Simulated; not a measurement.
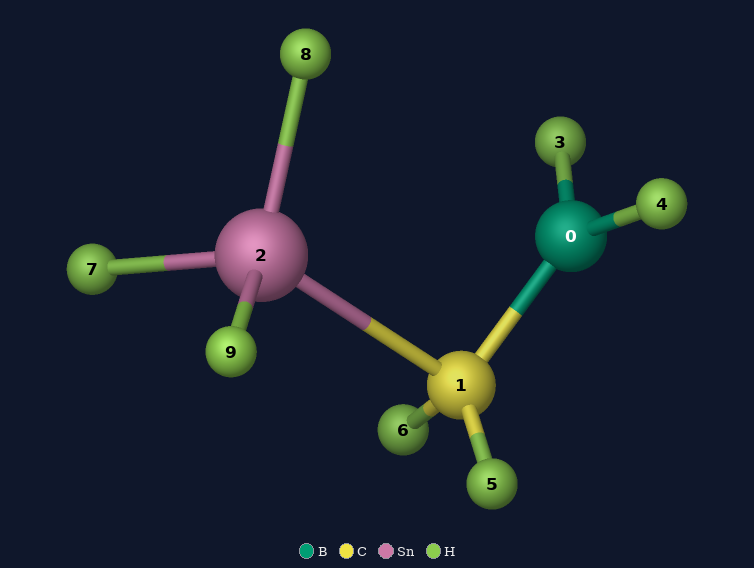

The picture shows the input geometry. Atoms are numbered from 0, in the order of the input.

Input file:

```yaml
crystal:
  periodic: [false, false, false]
  atoms:
    - {symbol: B, position_ang: [-1.224960, 0.543297, -0.666123]}
    - {symbol: C, position_ang: [0.263986, 0.463663, -0.925693]}
    - {symbol: Sn, position_ang: [0.696074, -0.624354, 0.944593]}
    - {symbol: H, position_ang: [-1.952070, -0.346358, -1.011802]}
    - {symbol: H, position_ang: [-1.684255, 1.448875, -0.026866]}
    - {symbol: H, position_ang: [0.868521, 1.365674, -0.836785]}
    - {symbol: H, position_ang: [0.634193, -0.208310, -1.699235]}
    - {symbol: H, position_ang: [1.419405, -2.104163, 0.508344]}
    - {symbol: H, position_ang: [-0.707156, -0.929105, 1.865242]}
    - {symbol: H, position_ang: [1.769364, 0.339681, 1.851325]}
basis:
  gaussian: {orbitals: def2-SVP}
hamiltonian: {xc: {name: BLYP}}
md: {timestep: 1 fs, n_steps: 20, ensemble: nve, temperature: 1000, initial_velocities: maxwell_boltzmann, seed: 675}
```

It was started with:

```sh
dft run in.yaml --threads 2 --pin off --events-out ev --progress --plain --max-ram 4352MiB
```

What the program printed (its end):

```
mean field -7652.79914221 eV, -281.2351812226 hartree, gradient 2.6e-5 eV, S^2 0.000000; 1 other end points of the search recorded, 0 dependent functions left out
the calculation of the forces begins
reference -7652.79952521 eV, -281.2351952975 hartree; 20, 20 occupied and 69, 69 virtual orbitals, 1009 factors
md step    20: t =    20.00 fs  T =   785.4 K  F+E_penalty+E_count = -7652.79914221 eV  E_kin = 0.812179 eV  conserved = -7651.98696327 eV  (27 SCF iters)
Total energy: -7652.79952521 eV, -281.2351952975 hartree
Atom 0 at    -1.334696     0.726529    -0.802340 Å, force    -1.356420     0.649521     0.461440 eV/Å
Atom 1 at     0.121570     0.407057    -1.039528 Å, force     2.015859     0.334324     0.394393 eV/Å
Atom 2 at     0.724150    -0.635923     0.973567 Å, force    -1.024483    -0.677496    -1.015155 eV/Å
Atom 3 at    -2.261792     0.183182    -1.449353 Å, force     0.591804     0.170927     0.493559 eV/Å
Atom 4 at    -1.672699     1.547582     0.108827 Å, force     0.277617    -0.546830    -0.804753 eV/Å
Atom 5 at     0.931821     1.209496    -1.064171 Å, force    -0.875587    -0.272527     0.342277 eV/Å
Atom 6 at     0.442923    -0.311697    -1.803378 Å, force    -0.231347    -0.375344    -0.271683 eV/Å
Atom 7 at     1.923782    -1.818290     0.574562 Å, force     0.047545    -0.029873    -0.081881 eV/Å
Atom 8 at    -0.756099    -1.473319     1.452477 Å, force     0.374542     0.124435     0.051368 eV/Å
Atom 9 at     1.307452     0.301265     2.236307 Å, force     0.180469     0.622863     0.430435 eV/Å
Dipole moment:     0.357309    -0.031341     0.058362 e Å
```

The run converged.

Run time: the calculation behind this (10 atoms in its input) needed 29 s of wall time on 2 threads of Arm Neoverse V1. The host was shared with other jobs. The program was a development build.
